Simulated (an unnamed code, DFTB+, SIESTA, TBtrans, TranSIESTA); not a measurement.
# Transport through C chain with one S atom in line, part 2 of 6

Which level of theory is enough for the transmission of C chain with one S atom in line? The current runs along the third cell vector; the first and last atoms are layers of the leads.

SIESTA 5.4.2, TranSIESTA 5.4.2, TBtrans 5.4.2, the unnamed code and DFTB+ 25.1 with libNEGF; PBE, numerical atomic orbitals (DZP), PseudoDojo norm-conserving files converted to PSML; other levels are named step by step (the session's first sound run).

So far. Step 2 (Bulk run of the lead): SIESTA lists orbital radii in bohr. The longest on the lead's atoms, 5.44 bohr, is 2.88 Å, so two such orbitals overlap up to 5.75 Å; the nearest atoms of layers two apart are 8.96 Å apart. The projectors of the pseudopotentials let the Hamiltonian reach a little farther than the overlap. Step 3 (The junction at zero bias, case PBE, DZP): The open region is not held to a fixed charge; it ends 0.0029 electron under neutrality, which is small.

## Step 4: Transmission at zero bias, case PBE, DZP

This step: PBE, numerical atomic orbitals (DZP), PseudoDojo norm-conserving files converted to PSML; open system by non-equilibrium Green functions (TBtrans 5.4.2).

With the Hamiltonian fixed, the transmission follows on an energy grid along the real axis; no further self-consistency is needed.

Contents of TBT.fdf:

```
TS.Voltage 0 eV
%block TBT.k
  1 0 0 0.0
  0 1 0 0.0
  0 0 1 0.0
%endblock TBT.k
%block TBT.Contour.line
  from -2.0125 eV to 2.0125 eV
  delta 0.025 eV
  method mid-rule
%endblock TBT.Contour.line
TBT.T.Bulk true
TBT.DOS.Gf true
TBT.T.Eig 3
TBT.Elecs.Eta 0.0001 eV
TBT.DOS.A true
TBT.Current.Orb true
%include DEV.fdf
```

Launch:

```sh
$ OMP_NUM_THREADS=1 tbtrans TBT.fdf > dzp.tbt0.out
```

Numbers of over 12 decimals in the logs are rounded to 6 here.

Log:

```text
[set-up: chosen lines alone; mixer, timer, moment and ruler lines and repeats of a warning are left out throughout]
                           *  WELCOME TO TBtrans  *
reinit: Reading from file TBT.fdf
reinit: System Label: DEV
tbt: Number of transport k-points = 1
tbt: Electronic temperature (reference)             =  300.0000 K
tbt: No applied bias
tbt:           >> Electrodes <<
tbt: >> Left
tbt:   Chemical shift                               =    0.000000 eV
tbt:   Electronic temperature                       =  300.000000 K
tbt:   Electrode self-energy imaginary Eta          =  0.1000E-03 eV
tbt: >> Right
tbt:   Chemical shift                               =    0.000000 eV
tbt:   Electronic temperature                       =  300.000000 K
tbt:   Electrode self-energy imaginary Eta          =  0.1000E-03 eV
ts:              >> TBtrans contour <<
 Left principal cell is perfect!
 Right principal cell is perfect!
Region (5): [A]-device
  [ 7 -- 11 ]
  [ 1 -- 6 ]
  [ 7 -- 10 ]
  [ 12 -- 17 ]
  [ 8 -- 11 ]
Region (2): [TRI] device region
tbt: Estimated file size of DEV.TBT.nc: 2.637 MB
[...]
Currents (ensure entire Fermi function window):
Left -> Right, V [V] / I [A]:  0.00000     V /  0.00000     A
Left -> Right, V [V] / P [W]:  0.00000     V /  0.00000     W
```

This step gave:

```
transmission at the Fermi level : 1.789
open channels of the lead       : 2.000
conductance                     : 1.789 G₀
thermopower                     : 0.3305 μV/K
```

One spin. Transmission against energy, zero at the Fermi level:

```tsv
energy (eV)	transmission
-2.000	1.92
-1.500	1.90
-1.000	1.86
-0.500	1.83
0.000	1.79
0.500	1.75
1.000	1.71
1.500	1.66
2.000	1.62
```

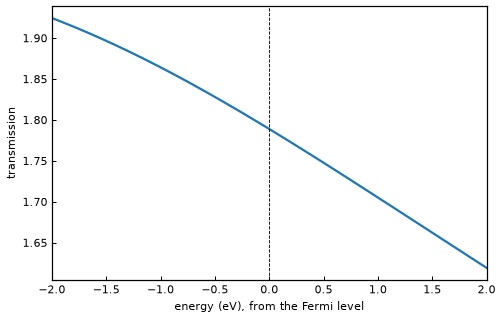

Transmission, plotted against energy.

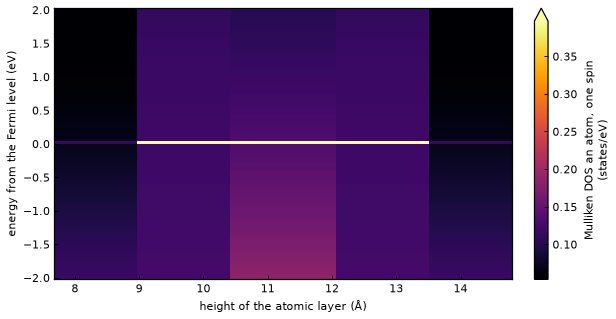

Mulliken DOS an atom, one spin over height of the atomic layer and energy from the Fermi level.

One spin. The open channels of the lead stays at 2.00 for energy from -2 to 2 eV.

The density of states, device has structure finer than the step of the table below, so its rows give means over 0.25 eV, whole bins alone (the curve runs from -2 to 2 eV). Peaks (eV: height): 0.025: 2.49.

One spin; device region. Density of states, device against energy, zero at the Fermi level; means over each step:

```tsv
energy (eV)	density of states, device (states/eV)
-1.75	0.647
-1.50	0.625
-1.25	0.604
-1.00	0.584
-0.75	0.565
-0.50	0.547
-0.25	0.529
0.00	0.712
0.25	0.498
0.50	0.484
0.75	0.471
1.00	0.460
1.25	0.451
1.50	0.443
1.75	0.437
```

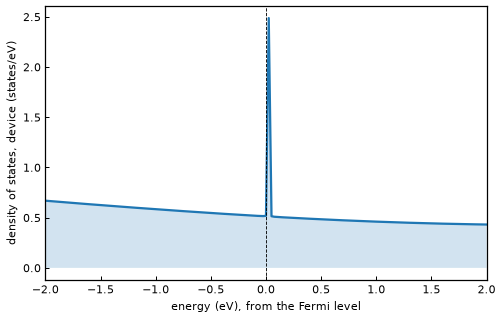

Density of states, device against energy.

Eigenchannel transmission, channel 1 = channel 2 against energy, zero at the Fermi level:

```tsv
energy (eV)	eigenchannel transmission, channel 1 = channel 2
-2.000	0.962
-1.800	0.957
-1.600	0.951
-1.400	0.945
-1.200	0.939
-1.000	0.932
-0.800	0.925
-0.600	0.918
-0.400	0.910
-0.200	0.902
0.000	0.894
0.200	0.886
0.400	0.878
0.600	0.870
0.800	0.861
1.000	0.853
1.200	0.844
1.400	0.835
1.600	0.827
1.800	0.818
2.000	0.810
```

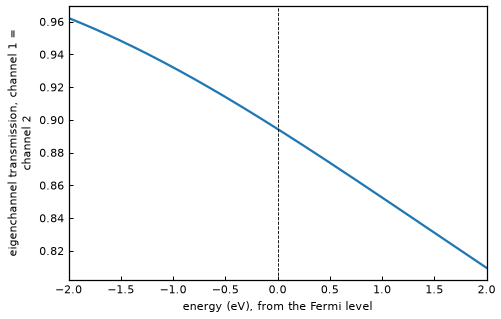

Eigenchannel transmission, channel 1 = channel 2 against energy.

The conductance is 1.79 G0. The largest eigenchannels at the Fermi level pass 0.89 and 0.89. The density of states has a one-point peak at +0.03 eV that leaves no mark in T(E): a state that the leads don't reach. Once a bias window covers it, its filling is not fixed by the method. By hand: With G0 = 2e²/h = 77.48 µS, G = 1.79 × 77.48 µS = 139 µS, a resistance of 7.22 kΩ. Mott's formula S = −(π²k²T/3e) d ln T/dE has the factor 7.33 µV/K × eV at 300 K; T(−0.05 eV) = 1.793 and T(+0.05 eV) = 1.785 give a slope of -0.0451 per eV and S ≈ 0.331 µV/K, against 0.331 from the full integral. The shot noise follows from the channels: F = ΣT(1 − T)/ΣT = 0.189 / 1.79 = 0.11.

## Step 5: The same cell by plane waves

This step: PBE, plane waves with PAW; transmission by layers (unnamed code).

Plane waves have no basis tied to the atoms, so this run checks the orbital bases from outside. It uses PAW potentials and a periodic cell whose end atoms stand for the leads. Level: PBE, plane waves with PAW; transmission by layers.

Contents of input.yaml:

```yaml
crystal:
  lattice:
    - [9.0, 0.0, 0.0]
    - [0.0, 9.0, 0.0]
    - [0.0, 0.0, 22.4746]
  atoms:
    - { symbol: C, position: [0.5, 0.5, 0.0284765914] }
    - { symbol: C, position: [0.5, 0.5, 0.0854297741] }
    - { symbol: C, position: [0.5, 0.5, 0.1423829568] }
    - { symbol: C, position: [0.5, 0.5, 0.1993361395] }
    - { symbol: C, position: [0.5, 0.5, 0.2562893222] }
    - { symbol: C, position: [0.5, 0.5, 0.3132425049] }
    - { symbol: C, position: [0.5, 0.5, 0.3701956876] }
    - { symbol: C, position: [0.5, 0.5, 0.4271488703] }
    - { symbol: S, position: [0.5, 0.5, 0.5] }
    - { symbol: C, position: [0.5, 0.5, 0.5728511297] }
    - { symbol: C, position: [0.5, 0.5, 0.6298043124] }
    - { symbol: C, position: [0.5, 0.5, 0.6867574951] }
    - { symbol: C, position: [0.5, 0.5, 0.7437106778] }
    - { symbol: C, position: [0.5, 0.5, 0.8006638605] }
    - { symbol: C, position: [0.5, 0.5, 0.8576170432] }
    - { symbol: C, position: [0.5, 0.5, 0.9145702259] }
    - { symbol: C, position: [0.5, 0.5, 0.9715234086] }
kpoints:
  mp_grid: { grid: [1, 1, 3] }
hamiltonian:
  xc: pbe
scf:
  occupations: { method: fermi_dirac, width: 0.05 }
output:
  transmission:
    leads: [[0, 1]]
    e_range: [-2.0, 2.0]
    de: 0.05
    kmesh: [1, 1]
    reduced_basis: true
  write_potential: true
  write_density: true
  volumetric_format: npy
```

Launch:

```sh
$ dft run input.yaml --threads 1 --pin off --max-ram 4096MiB --backend cpu --events-out ev --progress --plain --runs-dir out
```

Log:

```text
Engine: dft, x86_64-unknown-linux-gnu
Pseudopotentials: kind: paw
Pseudopotential: C, paw, valence charge 4, recommended cutoff 420 eV (normal), C.paw
Pseudopotential: S, paw, valence charge 6, recommended cutoff 420 eV (normal), S.paw
Functional definition: PBE
  parameter kappa = 0.804
  parameter beta = 0.066725
  exchange = pbe_x(kappa = kappa, mu = beta*pi^2/3)
  correlation = pbe_c(beta = beta)
Crystal: 17 atoms, lattice volume = 1820.443 Å³
Basis set: ecut = 420 eV, 35591 PW (Γ)
Bands: 52, of which v1, the nominal top of the filled ones, is band 35 counted from 1 (34 counted from 0)
Symmetry: 16 space group operations
Space group: P4/mmm (ITA 123), of the structure as read, at distance tolerance 1.2e-4 Å
k-points: 2 of 3
Non-local potential: C, projectors of the file, l = 0: 2, l = 1: 2, l = 2: 1
Non-local potential: S, projectors of the file, l = 0: 2, l = 1: 2, l = 2: 2
PAW form: soft (Blöchl's): semilocal exchange-correlation on the pseudo side does not see the compensation charge
PAW one-centre angular grid: C, 110 points (default); XC on 64 Gauss nodes
PAW one-centre angular grid: S, 110 points (default); XC on 64 Gauss nodes
Initial density: superposition of atomic densities (neutral atoms: chi_scale 0, normalization atom), corrected by the library's trained network
Initial wavefunctions: pseudopotential atomic-orbital guess
Functional: x = pbe(κ = 0.804, μ = 0.219515), c = pbe(β = 0.066725)
SCF iter   1: F=—  HF=-4897.152197 eV  |F-HF|=—  |Δ(HF+E_count)|=         —  Δρ=5.27e-3  dr2=1.32e0  ethr=1.77e-3  ⟨swp⟩=14.0  Hψ=728  notcnv=0  defer=13
preconditioner: auto → LDOS  [insulator: Δε(μ)=0.310 eV  Ē_g=10.084 eV  σ=0.050 eV  W_gap=0.91  n_scr=118 (ndim 8)  ℏωp=6.5 eV  f_vac=0.785  D(μ)=3.82/eV (n_scr^D=4)  ε∞_Penn≈1.4  β→1.0]
SCF iter   2: F=—  HF=-4897.098281 eV  |F-HF|=—  |Δ(HF+E_count)|=   5.39e-2  Δρ=3.82e-3  dr2=6.83e-1  ethr=1.77e-3  ⟨swp⟩=2.5  Hψ=138  notcnv=0  defer=15
SCF iter   3: F=—  HF=-4897.090041 eV  |F-HF|=—  |Δ(HF+E_count)|=   8.24e-3  Δρ=1.32e-3  dr2=9.04e-2  ethr=9.76e-4  ⟨swp⟩=1.5  Hψ=92  notcnv=0  defer=15
SCF iter   4: F=—  HF=-4897.083415 eV  |F-HF|=—  |Δ(HF+E_count)|=   6.63e-3  Δρ=7.52e-4  dr2=1.73e-2  ethr=1.29e-4  ⟨swp⟩=2.0  Hψ=128  notcnv=0  defer=15
SCF iter   5: F=—  HF=-4897.081975 eV  |F-HF|=—  |Δ(HF+E_count)|=   1.44e-3  Δρ=6.70e-4  dr2=9.22e-3  ethr=2.48e-5  ⟨swp⟩=2.5  Hψ=122  notcnv=0  defer=15
SCF iter   6: F=—  HF=-4897.081250 eV  |F-HF|=—  |Δ(HF+E_count)|=   7.26e-4  Δρ=5.70e-4  dr2=7.66e-3  ethr=1.32e-5  ⟨swp⟩=1.5  Hψ=90  notcnv=0  defer=15
SCF iter   7: F=—  HF=-4897.080508 eV  |F-HF|=—  |Δ(HF+E_count)|=   7.42e-4  Δρ=2.69e-4  dr2=1.32e-3  ethr=1.09e-5  ⟨swp⟩=2.5  Hψ=163  notcnv=0  defer=15
SCF iter   8: F=—  HF=-4897.080571 eV  |F-HF|=—  |Δ(HF+E_count)|=   6.27e-5  Δρ=1.58e-4  dr2=1.46e-3  ethr=1.89e-6  ⟨swp⟩=1.5  Hψ=92  notcnv=0  defer=15
SCF iter   9: F=—  HF=-4897.080509 eV  |F-HF|=—  |Δ(HF+E_count)|=   6.23e-5  Δρ=6.42e-5  dr2=7.67e-5  ethr=1.89e-6  ⟨swp⟩=1.5  Hψ=92  notcnv=0  defer=15
SCF iter  10: F=—  HF=-4897.080687 eV  |F-HF|=—  |Δ(HF+E_count)|=   1.78e-4  Δρ=2.17e-5  dr2=1.38e-5  ethr=1.10e-7  ⟨swp⟩=2.5  Hψ=178  notcnv=0  defer=15
SCF iter  11: F=—  HF=-4897.080689 eV  |F-HF|=—  |Δ(HF+E_count)|=   2.64e-6  Δρ=5.92e-6  dr2=7.64e-7  ethr=1.98e-8  ⟨swp⟩=2.5  Hψ=148  notcnv=0  defer=15
SCF iter  12: F=-4897.080690 eV  HF=-4897.080690 eV  |F-HF|=9.99e-8  |Δ(HF+E_count)|=   3.30e-7  Δρ=1.28e-6  dr2=4.34e-8  ethr=1.43e-10  ⟨swp⟩=34.0  Hψ=698  notcnv=0
SCF 1 converged in 12 iterations: F = -4897.080690 eV  dr2 = 4.34e-8
  greatest PAW one-centre occupation: 0.810 electrons in one spin orbital (limit 2), on the S atom at site 8 (counted from 0), in its partial waves of l = 0
transmission: 29 of 174 steps passed
transmission: 58 of 174 steps passed
[...]
transmission: 174 of 174 steps passed
WARN: The output density's exchange-correlation potential varies sharply where the density is thin. Do not read a vacuum level from v_tot or v_xc, or from such a field of the output density. On a cell that repeats whose density bears no net charge and no dipole along the vacuum's axis use v_es (v_loc + v_h of the components); under efield.dipole_correction with no amplitude use v_es + v_field, which holds any externa [...]
SCF converged after 12 iterations
Free energy (F): -4897.080690 eV
Harris-Foulkes:  -4897.080690 eV  (|F-HF|=9.99e-8)
Internal energy: -4896.959378 eV  (E = F + TS)
E sigma→0 (E₀):  -4897.020034 eV
Entropy (-TS):   -0.121312 eV (-7.136 meV/atom)
Fermi energy:    -4.287571 eV
--- Per-component energies (eV) ---
  E_band       = -862.626625
  E_kinetic    = 1524.211672
  E_local      = -9031.299890  (includes V_loc(G=0)·N_el)
  E_nonlocal   = 473.117341
  E_hartree    = 3646.412558
  E_xc         = -842.304041
  E_vxc        = -1006.543664  (∫ρ·V_xc dr)
  E_paw        = -2190.916835  (= ΣΔE_a)
  E_vpaw       = -114.935961  (= ΣTr[D̂ρ^β])
  E_aug_tail   = 0.000132  (compensation charges beyond the density's cutoff)
  E_ewald      = 1523.819684
  E_smearing   = -0.121312  (= −TS)
  E_closure    = -0.000000  (closes the sum)
  Σ components = -4897.080690   (vs F -4897.080690, Δ=0.00e0)
--- Band table (eV) ---
  k-point 0: bands = [... 31 lower, -5.1936, -5.1936, -5.0009, -5.0009, -4.2334, -2.8736, -2.8736, -2.5004, ... 13 higher]
  k-point 1: bands = [... 31 lower, -5.7876, -5.7876, -4.3602, -4.3602, -4.2334, -3.5362, -3.5362, -1.8137, ... 13 higher]
--- Transmission ---
  basis      : 717 plane waves across, 29 finite elements along
  points     : 1, standing for a mesh of 1 x 1
  energies   : 81 from -2.000000 to 2.000000 eV about the Fermi level, 0.050000 eV apart; the leads are filled to 0.000000 eV, and channels, transmission and decay are at 0.000000 eV
  crystal 0  : C1, at the sites [0, 1], period 1.2800 Å, over 20.48 Å; its Hamiltonian steps by up to 3.6 meV
    offset         : up to 0.0000 Å between an atom of the period and one for which it stands
    channels       : 2.000000e0 a spin
    conductance    : none, the energies end too early or step too widely for 300 K: set another output.transmission.e_range or a lower de, or, where they end at an eighth of basis.ecutwfc, a higher one
  junction   : crystal 0 to crystal 0, 0.53 to 21.72 Å
    transmission   : 1.820618e0 a spin
    error estimate : 1.553083e-4 a spin from the reduction of the transverse basis, at the most 1.861312e-4 at -2.000000 eV
    conductance    : none, the energies end too early or step too widely for 300 K: set another output.transmission.e_range or a lower de, or, where they end at an eighth of basis.ecutwfc, a higher one
```

Elapsed: 85 s, on 1 thread; peak memory 1.4 GiB.

Numbers from this step:

```
free energy                     : -4897.0807 eV
transmission at the Fermi level : 1.821
```

One spin. Transmission against energy, zero at the Fermi level:

```tsv
energy (eV)	transmission
-2.0000	1.91
-1.7500	1.89
-1.5000	1.87
-1.2500	1.86
-1.0000	1.85
-0.7500	1.85
-0.5000	1.84
-0.2500	1.83
0.0000	1.82
0.2500	1.80
0.5000	1.78
0.7500	1.75
1.0000	1.71
1.2500	1.68
1.5000	1.65
1.7500	1.62
2.0000	1.59
```

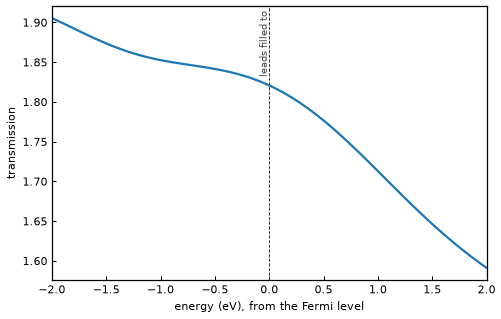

Transmission, plotted against energy.

One spin. The open channels of the lead stays at 2 for energy from -2 to 2 eV.

The transmission at the Fermi level is 1.82.

(Continued in part 3 of 6.)

[Logs are printed without paths, hosts, clocks, repeated set-up lines and the standing remarks that a program may print on its own settings, such as how far it seeks lower states.]

[Hosts, paths, dates, database ids (printed as entryN), source tags and the programs' standing remarks are cut or masked in the printed files.]

[The hand estimate by Mott's formula is printed only where it lies within 25 % of the full integral.]
